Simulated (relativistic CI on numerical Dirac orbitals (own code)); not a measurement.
**Relativistic CI calculation, with input and output: Cu³⁺**

Cu³⁺. Computed at this level: Dirac-Coulomb-Breit CI, KLI orbitals optimised for each configuration, model QED (radiative potential, 1s self-energy scaled to tabulated hydrogen-like ionisation energies), valence Slater integrals scaled by 0.8, multiplet model of core-to-valence dipole absorption in a parametric crystal field (relativistic CI on numerical Dirac orbitals, in-house).

### Input
```
atom Cu  Z=29  charge=3  electrons=26
nucleus A=63  rms_radius_fm=3.8823
hamiltonian dirac-coulomb  breit=on  qed=on  c_scale=1
orbitals kli  potential=per-configuration
slater_scale 0.8
correlation none
mixing on
configurations
  [Ar] 3d8
  [He] 2s2 2p5 3s2 3p6 3d9
end
absorption L2,3 T=300 lorentz=0.4 gauss=0.3
crystal_field Oh 10Dq=22800
```

Hardware: 1 CPU thread, shared host.

The run was one of a batch that the task file lists, launched with:
```bash
python <driver script> task.json out
```

The program writes its results to a structured record and prints no log; tables and figures of this report are taken from that record.

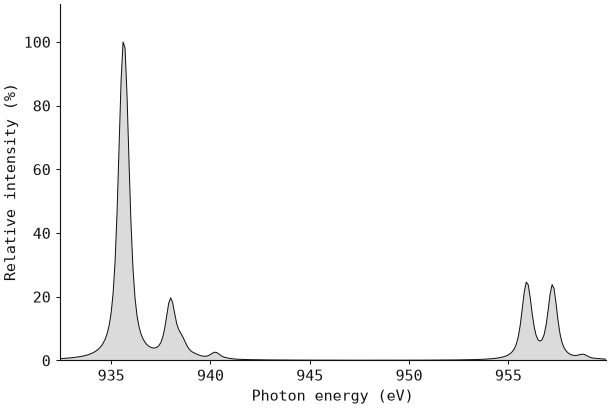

Fig. 1: L₂,₃ X-ray absorption of Cu³⁺, [Ar] 3d⁸, in a field of Oh symmetry with 10Dq = 22,800 cm⁻¹. Multiplet model: relativistic Dirac–Coulomb–Breit theory, one configuration a step, Slater integrals scaled by 0.8, 300 K, Voigt broadening (Lorentzian 0.4 eV, Gaussian 0.3 eV full widths), computed with a radial Dirac CI code. The main maxima lie at 935.6 eV (100), 938.0 eV (20), 955.9 eV (25) and 957.2 eV (24), heights in % of the largest; the centroid is at 941.7 eV. The lower edge holds 0.73 of the intensity (branching ratio, edges parted at 948 eV), and the core spin-orbit splitting of the orbitals is 21.1 eV. The ground state has S = 1.00.

### Results in brief

- outcome: converged

### Remarks

To bear in mind: free-ion energies, so absolute edge positions are off by a few eV from solids.
